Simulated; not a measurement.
# 1T-HfO2 bilayer, AA: dipole of the cell against applied field, fitted and tested on a withheld row

System: 1T-HfO2 bilayer, AA, 4 O and 2 Hf in the cell. Cell as run: a = 3.241, b = 3.241, c = 24.647 Å, angles 90.0, 90.0, 120.0°, 6 atoms. From the study “1T-HfO2 bilayer (AA) in a perpendicular field”.

Method: plane-wave DFT, PBE-D3(BJ), built-in PAW; response to a field along the normal, atoms held. The program's warnings: xc potential rough in thin density. Semilocal functionals give gaps that are too small, and excitons are not included. Spin-orbit coupling is left out, which matters for the bands of elements this heavy.

The table, with one value held back:

```tsv
applied field (V/Å)	dipole of the cell (e·Å)
-0.3	-0.0884
-0.1	-0.0295
0	0.0000
0.1	?
0.5	0.1474
```

Q: What dipole of the cell should the row at applied field = 0.1 V/Å hold? Fit a suitable law to the other rows.

**Law.** In a weak field the induced dipole is proportional to the field, so the points should lie on a straight line whose intercept is the permanent dipole. In symbols, p = c0 + c1 F, with dipole of the cell in e·Å.

**Fit.** Least squares on 4 rows: the means are 0.025 for F and 0.007375 for the value; the sums about the means are Sxx = 0.3475 and Sxy = 0.102432. So c1 = Sxy/Sxx = 0.29477 and c0 = 0.007375 − c1 × 0.025 = 5.7554e-6.

```tsv
applied field (V/Å)	computed	fit	computed − fit
-0.3	-0.0884	-0.08843	0.00003
-0.1	-0.0295	-0.02947	-0.00003
0	0.0000	0.00001	-0.00001
0.5	0.1474	0.14739	0.00001
```

The slope, 0.295 e Å²/V, is the response of the cell; times 14.40 eV Å it is a polarisability volume α of 4.24 Å³. Over the cell's area of 9.096 Å², 4πα/A = 5.86 Å, which in a slab model is d (1 − 1/ε).

**Prediction.** At applied field = 0.1 V/Å the law predicts 0.02948 e·Å. The computed value is 0.0295 e·Å, within one unit of its last digit of the prediction. The row lies between fitted rows, so this is an interpolation. The miss is of the size of the rounding of the printed values.

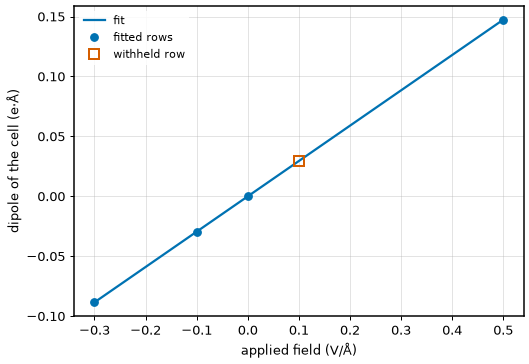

The rows, the fitted law and the withheld row.

Measured cost of this study's runs, whether or not they are used above (PBE-D3(BJ), HfO2, 6 atoms, k-mesh 18×18×1, cutoff 420 eV), all on 2 threads of Arm Neoverse N1, shared host:

| run | runs | wall time |
| --- | --- | --- |
| SCF, bands and DOS | 2 | 97 s to 1.8 min each |
| SCF and bands | 3 | 71 to 74 s each |

[Logs are printed without paths, hosts, clocks, repeated set-up lines and the standing remarks that a program may print on its own settings, such as how far it seeks lower states.]

[Hosts, paths, dates, database ids (printed as entryN), source tags and the programs' standing remarks are cut or masked in the printed files.]

[Maps of the electrostatic potential energy from the program leave out the sawtooth potential of an applied field or a dipole correction, so their vacuum need not be flat; planar profiles and work functions include it.]
